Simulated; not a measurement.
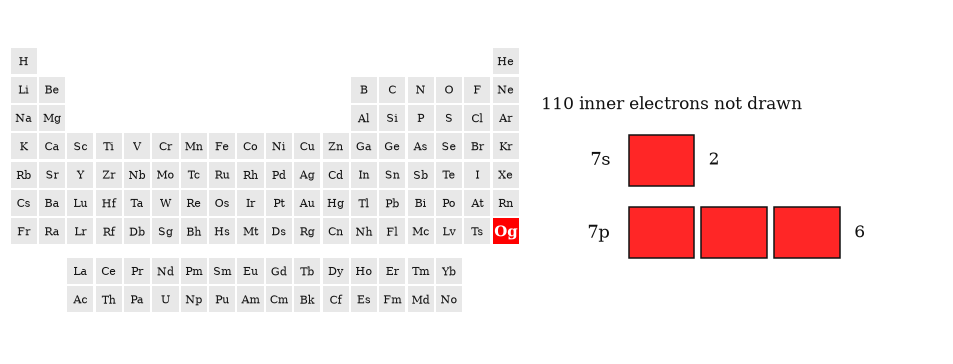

Fig. 1: Left, the place of oganesson in the periodic table; right, the outer shells as the input fills them: a box for each of the 2l + 1 orbitals, shaded by the share of the shell that is filled, with the electron count at the right.

**Og: atomic calculation**

System: the neutral oganesson atom in the configuration [Rn] 5f14 6d10 7s2 7p6.
Method: scalar-relativistic Kohn-Sham, HCTH/407, spin-polarised, spherical densities, point nucleus (the in-house radial solver).

Summary:

| quantity | value |
| --- | --- |
| outcome | converged |
| total energy | −54514.8882 hartree |
| kinetic energy | 79188.3717 hartree |
| electron–nucleus energy | −151792.9416 hartree |
| Hartree energy | 18874.1010 hartree |
| exchange–correlation energy | −784.419208 hartree |
| radius at density 0.001 e/bohr³ | 4.78 bohr |
| SCF iterations | 15 |
| hardware | 1 thread of Arm Neoverse V2, 23 GiB of memory available, shared host |

Input:
```
Z 118
configuration [Rn] 5f14 6d10 7s2 7p6
relativity scalar-relativistic
functional hcth_407
spin polarised
nucleus point
c 137.035999084
```

Energies in input and log are in hartree, lengths in bohr.

Launched within a batch (the task file carries these settings):
```bash
python <driver script> task.json out
```

Log:
```
1s      1   1.0000       -8304.83591369
2s      1   1.0000       -1742.98903866
2p      1   3.0000       -1232.73889362
3s      1   1.0000        -473.29788315
3p      1   3.0000        -338.64299275
3d      1   5.0000        -270.12568411
4s      1   1.0000        -139.52052664
4p      1   3.0000         -96.23458997
4d      1   5.0000         -70.23737630
4f      1   7.0000         -47.20397843
5s      1   1.0000         -38.73763353
5p      1   3.0000         -24.15813401
5d      1   5.0000         -14.46993790
5f      1   7.0000          -5.75917272
6s      1   1.0000          -8.38249556
6p      1   3.0000          -4.14635211
6d      1   5.0000          -1.34746470
7s      1   1.0000          -1.06613421
7p      1   3.0000          -0.26470008
1s      2   1.0000       -8304.83591369
2s      2   1.0000       -1742.98903866
2p      2   3.0000       -1232.73889362
3s      2   1.0000        -473.29788315
3p      2   3.0000        -338.64299275
3d      2   5.0000        -270.12568411
4s      2   1.0000        -139.52052664
4p      2   3.0000         -96.23458997
4d      2   5.0000         -70.23737630
4f      2   7.0000         -47.20397843
5s      2   1.0000         -38.73763353
5p      2   3.0000         -24.15813401
5d      2   5.0000         -14.46993790
5f      2   7.0000          -5.75917272
6s      2   1.0000          -8.38249556
6p      2   3.0000          -4.14635211
6d      2   5.0000          -1.34746470
7s      2   1.0000          -1.06613421
7p      2   3.0000          -0.26470008
Etot -54514.88816159908
Ekin 79188.3716542373
Encl -151792.9416417721
Eh 18874.101033700856
Exc -784.4192077651337
err 1.0383433050707436e-08
it 15
```

Orbitals:

```tsv
orbital	occupation	energy (eV)	⟨r⟩ (bohr)	outer maximum (bohr)
1s up	1	−225986.1	0.008645	0.00435
1s down	1	−225986.1	0.008645	0.00435
2s down	1	−47429.1	0.03655	0.0302
2s up	1	−47429.1	0.03655	0.0302
2p up	3	−33544.5	0.03877	0.0296
2p down	3	−33544.5	0.03877	0.0296
3s up	1	−12879.1	0.09659	0.0890
3s down	1	−12879.1	0.09659	0.0890
3p down	3	−9214.9	0.1092	0.101
3p up	3	−9214.9	0.1092	0.101
3d up	5	−7350.5	0.1015	0.0839
3d down	5	−7350.5	0.1015	0.0839
4s up	1	−3796.5	0.2062	0.198
4s down	1	−3796.5	0.2062	0.198
4p down	3	−2618.7	0.2385	0.229
4p up	3	−2618.7	0.2385	0.229
4d up	5	−1911.3	0.2468	0.232
4d down	5	−1911.3	0.2468	0.232
4f up	7	−1284.5	0.2328	0.195
4f down	7	−1284.5	0.2328	0.195
5s down	1	−1054.1	0.4031	0.393
5s up	1	−1054.1	0.4031	0.393
5p up	3	−657.376	0.4778	0.462
5p down	3	−657.376	0.4778	0.462
5d down	5	−393.747	0.5346	0.506
5d up	5	−393.747	0.5346	0.506
6s down	1	−228.099	0.7940	0.759
6s up	1	−228.099	0.7940	0.759
5f up	7	−156.715	0.6097	0.545
5f down	7	−156.715	0.6097	0.545
6p down	3	−112.828	0.9982	0.934
6p up	3	−112.828	0.9982	0.934
6d down	5	−36.666	1.294	1.14
6d up	5	−36.666	1.294	1.14
7s down	1	−29.011	1.763	1.59
7s up	1	−29.011	1.763	1.59
7p down	3	−7.203	2.689	2.25
7p up	3	−7.203	2.689	2.25
```

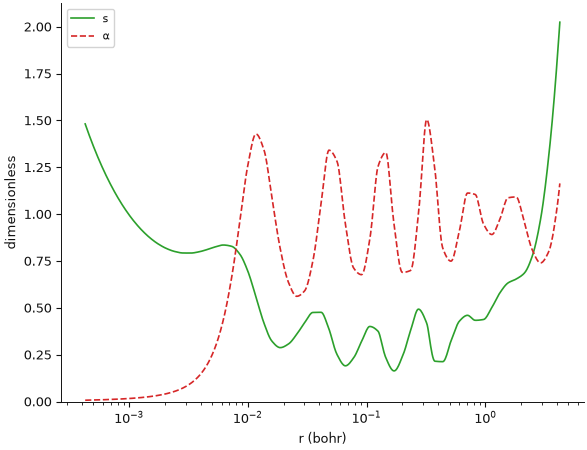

Fig. 2: The reduced density gradient s and the kinetic indicator α = (τ − τW)/τunif, the ingredients of GGAs and meta-GGAs. s starts near 1.48 at the inner end, has maxima between the shells at r = 0.0062 bohr (0.84), 0.041 bohr (0.48), 0.11 bohr (0.40), 0.28 bohr (0.49) and 0.71 bohr (0.46), and grows in the tail, to 2.0 at 4.2 bohr. α peaks at r = 0.012 bohr (1.4), 0.048 bohr (1.3), 0.14 bohr (1.3), 0.32 bohr (1.5), 0.71 bohr (1.1) and 1.8 bohr (1.1), where shells overlap, and is small where one s orbital dominates. In the tail α rises again, to 1.2 at the end, as it does where the highest occupied level has l > 0.

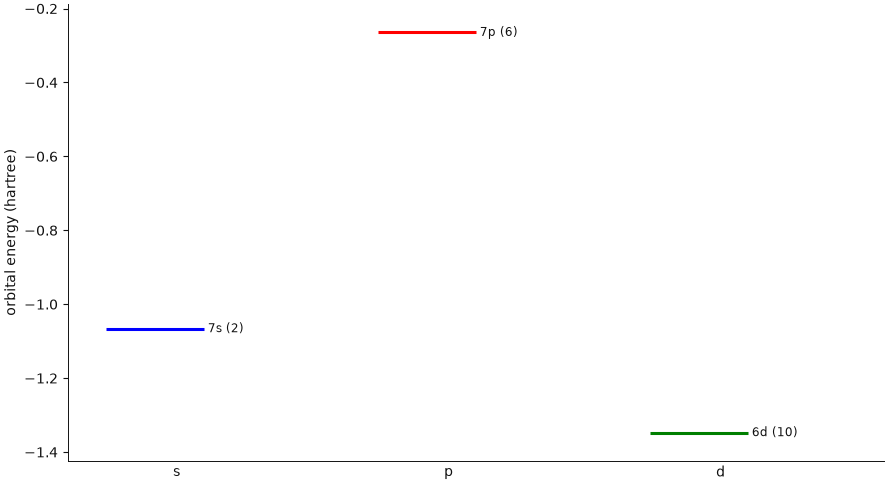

Fig. 3: The outer levels are drawn by angular momentum (occupations in brackets). The highest occupied level is 7p at −0.265 hartree. From the top down the occupied levels run 7p (−0.265 hartree), 7s (−1.07 hartree), 6d (−1.35 hartree).

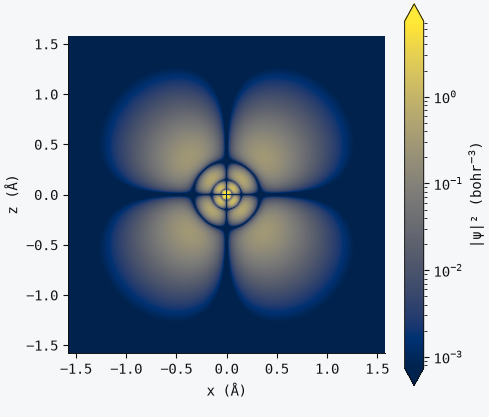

Fig. 4: One occupied orbital is shown. In the xz plane through the nucleus, the colour gives |ψ|² on a logarithmic scale. (1 bohr = 0.529 Å.) The radial function comes from the spherical calculation and is multiplied by a real spherical harmonic; the overall sign is chosen so that the largest lobe of P(r) is positive; at the scalar-relativistic level it is the large component. It is 6d(xz). It has the nodal planes xy and yz and 3 radial nodes, at r = 0.110, 0.277 and 0.633 bohr. The outermost maximum of P² lies at 1.14 bohr, ⟨r⟩ = 1.29 bohr, 90 % of the charge lies within 1.88 bohr, and the eigenvalue is −36.7 eV, with 10 electrons in the shell.

The run behind this took 0.43 s (wall time) on one thread of Arm Neoverse V2. The machine was shared with other jobs.
